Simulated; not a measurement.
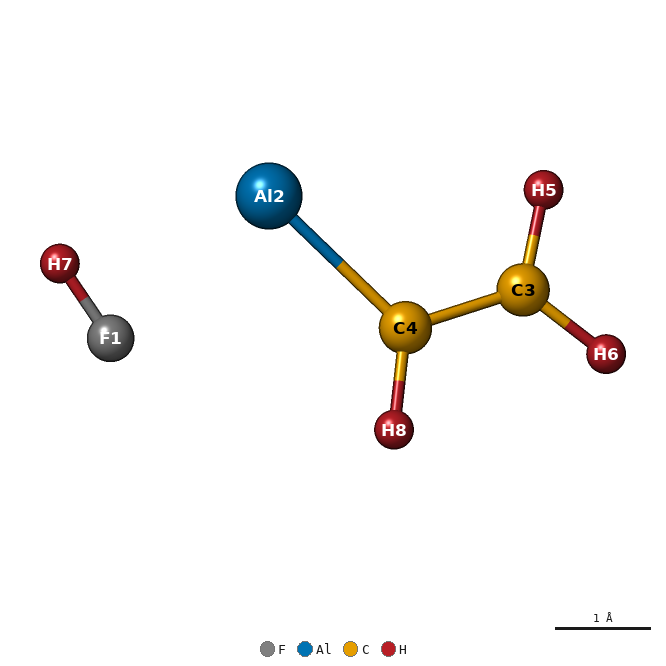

The geometry was computed by an optimisation with PBE-D4/def2-SVP. No frequency run is at hand to confirm it as a minimum.

Question: How are the neighbours of atom 3 arranged?

Answer: C3 has 3 neighbours (C4 at 1.36, H5 at 1.11, H6 at 1.11 Å); the arrangement is trigonal planar.

Question: Describe the coordination of atom 4.

Answer: C4 has 3 neighbours (Al2 at 2.00, C3 at 1.36, H8 at 1.11 Å); the arrangement is trigonal planar.

Cost: the run behind this (8 atoms in its input) took 39 s of wall time on 2 threads of Arm Neoverse V1. The host was shared, and the program was a development build.
